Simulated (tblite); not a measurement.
## Run report: C₄H₉Ge, geometry relaxation (part 4 of 4)

Continued. System: C₄H₉Ge, multiplicity 2. Method: GFN2-xTB geometry optimisation, gas phase (tblite 0.8.0). It belongs to a series of runs on one base structure; here: H removed from Ge.

Geometry of the input (Å):
```
C  -0.2726  -0.9787  -0.3212
C  -1.0742  0.1440  0.2395
C  -0.3326  1.4326  0.1900
Ge 1.5211  0.8844  -0.0712
C  1.0957  -1.0036  0.3302
H  -0.7637  -1.9537  -0.0599
H  -0.1928  -0.9056  -1.4275
H  -1.4152  -0.0832  1.2666
H  -1.9729  0.2443  -0.3963
H  -0.6809  2.1166  -0.6168
H  -0.4415  1.9310  1.1835
H  1.7245  0.9440  -1.6076
H  1.7830  -1.6963  -0.1432
H  1.0213  -1.0762  1.4117
```

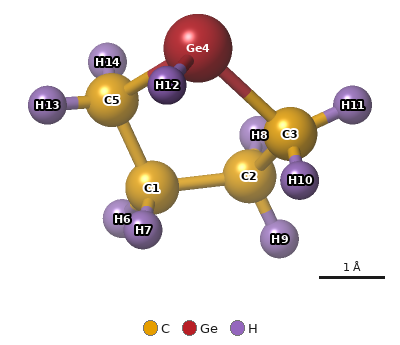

*The geometry at step 61 of the log (ball-and-stick view, seen at a tilt; atoms are numbered from 1 in the order of the input).*

## Trajectory as extended XYZ, continued
```
14
Properties=species:S:1:pos:R:3:forces:R:3 step=60 energy=-408.92502
C    -0.3376   -0.9990   -0.3031   -0.0050   0.0060   0.0000
C    -1.1112    0.1460    0.3573    0.0050  -0.0070  -0.0040
C    -0.3950    1.4590    0.0930   -0.0110  -0.0120   0.0000
Ge    1.5765    0.9360    0.1904    0.0050   0.0100   0.0010
C     1.0762   -1.0325    0.2476   -0.0040  -0.0060   0.0020
H    -0.8493   -1.9495   -0.1263    0.0040  -0.0040   0.0050
H    -0.3070   -0.8265   -1.3819   -0.0060   0.0030  -0.0020
H    -1.1605   -0.0373    1.4337    0.0030  -0.0010  -0.0090
H    -2.1352    0.1773   -0.0250    0.0050   0.0020   0.0020
H    -0.5894    1.8189   -0.9169    0.0100   0.0060  -0.0030
H    -0.6941    2.2314    0.7972   -0.0010   0.0070   0.0030
H     2.0951    1.1346   -1.2976   -0.0040   0.0000   0.0010
H     1.7466   -1.6391   -0.3566   -0.0020  -0.0030  -0.0030
H     1.0843   -1.4197    1.2659    0.0020   0.0010   0.0060
14
Properties=species:S:1:pos:R:3:forces:R:3 step=61 energy=-408.92505
C    -0.3377   -0.9994   -0.3030   -0.0070   0.0080   0.0010
C    -1.1111    0.1459    0.3569    0.0020  -0.0040  -0.0020
C    -0.3948    1.4590    0.0932   -0.0120  -0.0090   0.0000
Ge    1.5767    0.9364    0.1905    0.0030   0.0030   0.0040
C     1.0763   -1.0326    0.2473   -0.0040  -0.0010   0.0000
H    -0.8493   -1.9497   -0.1251    0.0050  -0.0030   0.0040
H    -0.3081   -0.8275   -1.3820   -0.0020   0.0010   0.0000
H    -1.1612   -0.0379    1.4332    0.0050   0.0010  -0.0070
H    -2.1352    0.1778   -0.0254    0.0060   0.0000   0.0000
H    -0.5884    1.8195   -0.9167    0.0080   0.0030  -0.0020
H    -0.6943    2.2314    0.7973    0.0000   0.0040   0.0030
H     2.0951    1.1350   -1.2971   -0.0030   0.0010  -0.0020
H     1.7465   -1.6391   -0.3573   -0.0020  -0.0030   0.0000
H     1.0849   -1.4191    1.2660    0.0010  -0.0010   0.0010
14
Properties=species:S:1:pos:R:3:forces:R:3 step=62 energy=-408.92506
C    -0.3379   -0.9996   -0.3030   -0.0040   0.0050   0.0010
C    -1.1111    0.1457    0.3567    0.0000   0.0000  -0.0010
C    -0.3949    1.4589    0.0934   -0.0060  -0.0030   0.0000
Ge    1.5769    0.9367    0.1905    0.0000  -0.0020   0.0040
C     1.0763   -1.0326    0.2472   -0.0020   0.0030  -0.0010
H    -0.8492   -1.9500   -0.1243    0.0040  -0.0020   0.0020
H    -0.3089   -0.8281   -1.3821    0.0000   0.0000   0.0010
H    -1.1615   -0.0383    1.4328    0.0050   0.0020  -0.0030
H    -2.1351    0.1781   -0.0257    0.0030  -0.0020  -0.0020
H    -0.5877    1.8199   -0.9165    0.0060   0.0000  -0.0010
H    -0.6943    2.2314    0.7975    0.0000   0.0010   0.0020
H     2.0951    1.1352   -1.2971   -0.0030   0.0020  -0.0030
H     1.7464   -1.6392   -0.3575   -0.0030  -0.0020   0.0020
H     1.0852   -1.4187    1.2661    0.0000  -0.0010  -0.0030
```

## Key numbers

```json
{"quantity": "outcome", "value": "converged"}
{"quantity": "total energy", "value": "−408.9251 eV"}
{"quantity": "hardware", "value": "1 CPU thread, shared host"}
{"quantity": "peak memory", "value": "0.18 GiB"}
```

Run time: the GFN2-xTB geometry optimisation behind this (14 atoms in its input) needed 0.28 s (wall time) on one thread of Arm Neoverse V1. The machine was shared, so the time is rough.
